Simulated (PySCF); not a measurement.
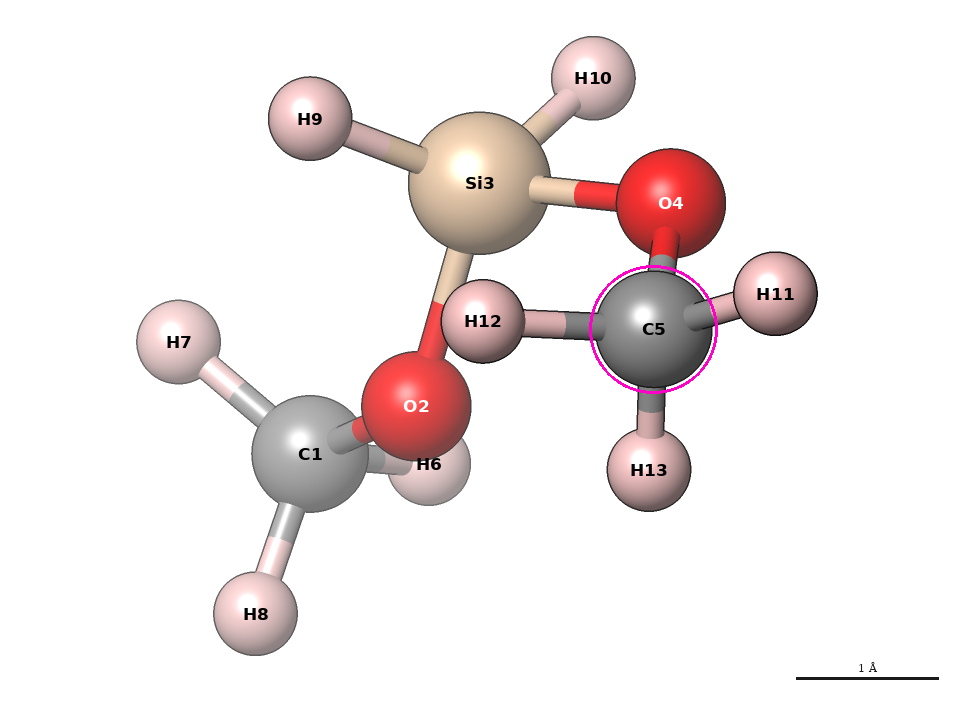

Orthographic view. Depth is shown by fading: the farther an atom, the more it takes the colour of the background. Geometry: a distorted geometry made from a computed GFN2-xTB structure, not a minimum.

Question: Which atoms are bonded to the circled atom?

Answer: The circled atom is C5; it is bonded to O4, H11, H12, H13.

Question: Which atom is farthest from the viewer?

Answer: H6, 2.7 Å behind the mean position.

Question: What is the shortest path along bonds from the circled atom to O2?

Answer: C5–O4–Si3–O2, 3 bonds; through space the two are 2.94 Å apart.

Question: Which two atoms are farthest apart in space?

Answer: H7 and H11, 6.40 Å.

The PBE0/pcSseg-1 NMR shielding run behind this (13 atoms in its input) took 12 s of wall time on one thread (processor not recorded).
